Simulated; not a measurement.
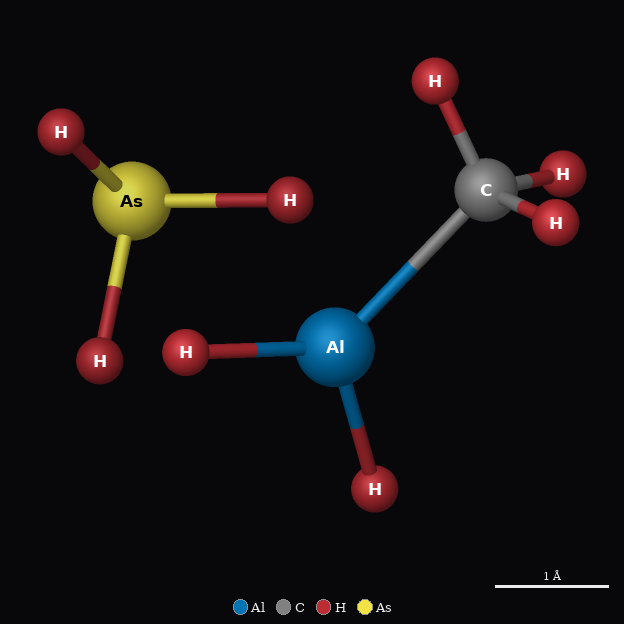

The computed structure is the end point of a PBE0-D4/def2-TZVP optimisation.

**Count the atoms of each element.**

CH₈AlAs, 11 atoms: 1 carbon, 8 hydrogen, 1 aluminium and 1 arsenic. Judged by distances it falls into 2 fragments: CH5Al, AsH3.

**Count the bonded pairs by element.**

3 C–H, 3 As–H, 2 Al–H, 1 C–Al. Sticks follow a distance rule.

**Which point group does it belong to?**

C1.

The PBE0-D4/def2-TZVP run behind this (11 atoms in its input) took 59 s (wall time) on 4 threads of Arm Neoverse V2. The host was shared, and the program was a development build.
